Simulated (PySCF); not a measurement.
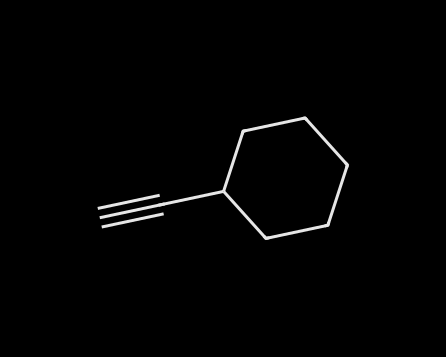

Figure made from data computed with PySCF.

A structural formula.

Q: Give its SMILES.

A: C#CC1CCCCC1

Q: Give the formula, hydrogens included.

A: C8H12.

Q: An optimisation with PBE0-D3(BJ)/def2-SVP gave a structure of which point group?

A: Cs.

Cost: the PBE0-D3(BJ)/def2-SVP geometry optimisation behind this (20 atoms in its input) took 48 s of wall time on one thread (processor not recorded).
